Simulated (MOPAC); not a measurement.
# C2H5AlN2 (SMILES NC#[C][AlH][NH2]): AM1

Aim: the vertical ionisation energy of C2H5AlN2 at AM1, from 2 runs. 

Program for the calculation: MOPAC 23.2.5.

### Step 1. The system as given

C2H5AlN2 has 10 atoms, charge 0, and is taken as a singlet. SMILES: `NC#[C][AlH][NH2]`. The shape was relaxed beforehand at AM1.

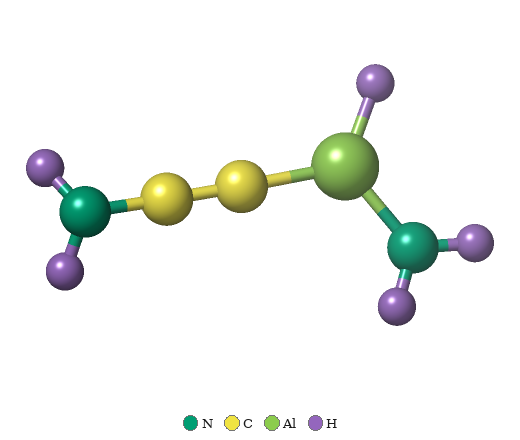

Viewed from a chosen angle; nitrogen teal, carbon yellow, aluminium green, hydrogen purple.

### Step 2. The harmonic vibrations at AM1

The input, run.mop:

```
FORCE THERMO(298,398,100) AM1 AUX(PRECISION=9) THREADS=1
job C2H5AlN2

N      1.915912 +1    -0.879882 +1    -1.910846 +1
C      0.986224 +1    -0.652159 +1    -0.964769 +1
C      0.219035 +1    -0.421171 +1    -0.053245 +1
Al    -0.833721 +1    -0.129231 +1     1.236117 +1
N     -1.464151 +1     1.402176 +1     1.387019 +1
H      2.008056 +1    -1.847285 +1    -2.150172 +1
H      1.813771 +1    -0.294666 +1    -2.716054 +1
H     -1.195978 +1    -1.145620 +1     2.174718 +1
H     -2.089563 +1     1.680890 +1     2.099836 +1
H     -1.258501 +1     2.154689 +1     0.779871 +1
```

The run is started by

```console
$ mopac run.mop
```

run.out:

```text
MOPAC v23.2.5
AM1 CALCULATION RESULTS
[...]
           Empirical Formula: C2 H5 N2 Al  =    10 atoms
      MOLECULAR POINT GROUP   :   C1
[...]
 DIPOLE           X         Y         Z       TOTAL
 POINT-CHG.     0.314    -0.528     0.229     0.656
 HYBRID        -0.757    -0.881     1.213     1.679
 SUM           -0.442    -1.409     1.441     2.064
          GRADIENT NORM =   0.11702
[...]
          ZERO POINT ENERGY      45.703 KCAL/MOL
[...]
 FREQUENCY           108.63         Al 4 -- N  5         +23.7% (588.7%)      0.2%
[...]
 FREQUENCY           149.58         N  1 -- H  7         +44.9% (319.1%)      0.0%
[...]
 FREQUENCY          3413.71         N  1 -- H  6         +51.5% ( 73.4%)     97.6%
[...]
 FREQUENCY          3450.49         N  1 -- H  7         +51.8% ( 70.9%)     97.8%
[...]
 FREQUENCY          3533.46         N  5 -- H 10         +51.4% ( 73.4%)     97.9%
[...]
 FREQUENCY          3591.20         N  5 -- H  9         +51.7% ( 70.7%)     97.6%
[...]
   TEMP. (K)   PARTITION FUNCTION   H.O.F.    ENTHALPY  HEAT CAPACITY ENTROPY
                                   KCAL/MOL   CAL/MOLE    CAL/K/MOL  CAL/K/MOL
 298.00  VIB.     0.1894D+02                  2411.5636    16.8412    13.9376
         ROT.     0.1247D+06                   888.2803     2.9808    26.2975
         INT.     0.2362D+07                  3299.8439    19.8220    40.2352
         TRA.     0.7450D+27                  1480.4672     4.9680    39.1981
         TOT.                        4.615    4780.3111    24.7900    79.4332
 298.00  VIB.     0.1894D+02                  2411.5636    16.8412    13.9376
         ROT.     0.1247D+06                   888.2803     2.9808    26.2975
[...]
           FORCE CONSTANT IN CARTESIAN COORDINATES (Millidynes/A)
    ATOM   CHEMICAL       X               Y               Z
   NUMBER   SYMBOL  FORCE CONSTANT  FORCE CONSTANT  FORCE CONSTANT
      1       N       12.669428        2.456694        9.780029
      2       C       25.633098        1.476531        1.900821
      3       C       20.910560        0.905141        1.019187
      4      Al        7.016476        0.965505        7.018405
      5       N       10.023675        0.985421       10.755681
      6       H        1.948914        0.882275        5.058366
      7       H        1.953377        1.196031        4.740541
      8       H        0.779459        0.146275        1.748142
      9       H        6.999258        0.249281        1.089017
     10       H        2.245856        0.225253        5.872527
[...]
 * JOB ENDED NORMALLY *
[...]
```

Wall time 0.12 s (1 thread of Intel Xeon 6975P-C (Granite Rapids), shared host).

### Step 3. The doublet cation: a single-point energy at AM1

The input, job.mop:

```
AM1 DISP UHF CHARGE=1 1SCF THREADS=1 AUX(PRECISION=6)
C2H5AlN2, AM1

N      1.915912 1    -0.879882 1    -1.910846 1
C      0.986224 1    -0.652159 1    -0.964769 1
C      0.219035 1    -0.421171 1    -0.053245 1
Al    -0.833721 1    -0.129231 1     1.236117 1
N     -1.464151 1     1.402176 1     1.387019 1
H      2.008056 1    -1.847285 1    -2.150172 1
H      1.813771 1    -0.294666 1    -2.716054 1
H     -1.195978 1    -1.145620 1     2.174718 1
H     -2.089563 1     1.680890 1     2.099836 1
H     -1.258501 1     2.154689 1     0.779871 1
```

The run is started by

```console
$ mopac job.mop
```

job.out:

```text
MOPAC v23.2.5
AM1 CALCULATION RESULTS
[...]
           Empirical Formula: C2 H5 N2 Al  =    10 atoms
      MOLECULAR POINT GROUP   :   C1
[...]
     SCF FIELD WAS ACHIEVED
[...]
                              SUM =        202.61313 KCAL/MOL = FINAL HEAT OF FORMATION
          TOTAL ENERGY            =       -780.42895 EV
          ELECTRONIC ENERGY       =      -2314.41535 EV
          CORE-CORE REPULSION     =       1533.98640 EV
          COSMO AREA              =        129.18 SQUARE ANGSTROMS
          COSMO VOLUME            =        113.30 CUBIC ANGSTROMS
          IONIZATION POTENTIAL    =         14.379708 EV
          ALPHA SOMO LUMO (EV)    =        -15.107 -4.992
          BETA  SOMO LUMO (EV)    =        -14.380 -8.076
          NO. OF ALPHA ELECTRONS  =         13
          NO. OF BETA  ELECTRONS  =         12
          MOLECULAR WEIGHT        =         84.0564         POINT GROUP:  C1
[...]
                             CARTESIAN COORDINATES
   1    N        1.915912000    -0.879882000    -1.910846000
   2    C        0.986224000    -0.652159000    -0.964769000
   3    C        0.219035000    -0.421171000    -0.053245000
   4   Al       -0.833721000    -0.129231000     1.236117000
   5    N       -1.464151000     1.402176000     1.387019000
   6    H        2.008056000    -1.847285000    -2.150172000
   7    H        1.813771000    -0.294666000    -2.716054000
   8    H       -1.195978000    -1.145620000     2.174718000
   9    H       -2.089563000     1.680890000     2.099836000
  10    H       -1.258501000     2.154689000     0.779871000
           Empirical Formula: C2 H5 N2 Al  =    10 atoms
[...]
              NET ATOMIC CHARGES AND DIPOLE CONTRIBUTIONS
  ATOM NO.   TYPE          CHARGE      No. of ELECS.   s-Pop       p-Pop
    1          N           0.061629        4.9384     1.48122     3.45715
    2          C          -0.153548        4.1535     1.22203     2.93151
    3          C           0.054893        3.9451     1.35105     2.59406
    4         Al           0.509581        2.4904     0.89245     1.59797
    5          N          -0.409298        5.4093     1.48299     3.92630
    6          H           0.270631        0.7294     0.72937
    7          H           0.269027        0.7310     0.73097
    8          H          -0.015838        1.0158     1.01584
    9          H           0.220218        0.7798     0.77978
   10          H           0.192704        0.8073     0.80730
 DIPOLE           X         Y         Z       TOTAL
 POINT-CHG.     2.543    -1.400    -3.895     4.858
 HYBRID         0.520     0.978    -1.679     2.012
 SUM            3.064    -0.422    -5.574     6.375
[...]
                    (S**2)  =    0.821884
[...]
 * JOB ENDED NORMALLY *
[...]
```

It took 0.04 s on 1 thread of Intel Xeon 6975P-C (Granite Rapids), shared host.

### Step 4. Results

Level: AM1.

| quantity | value |
| --- | --- |
| run 2, AM1: heat of formation | 4.6 kcal/mol |
| run 2, AM1: lowest harmonic wavenumber | 109 cm⁻¹ |
| run 2, AM1: highest harmonic wavenumber | 3591 cm⁻¹ |
| run 2, AM1: zero-point energy | 191.2 kJ/mol |
| doublet cation: total energy | -28.68023 Eh |
| doublet cation: HOMO energy (over α and β) | -14.38 eV |
| doublet cation: LUMO energy (over α and β) | -8.08 eV |
| doublet cation: heat of formation | 202.6 kcal/mol |
| doublet cation: ⟨S²⟩ | 0.822 |
| vertical ionisation energy (to the doublet cation) | 8.586 eV |

**Reading.** The vertical ionisation energy comes to 8.59 eV (198 kcal/mol). All 24 modes (run 2, AM1) are real, so the shape is a minimum at this level.
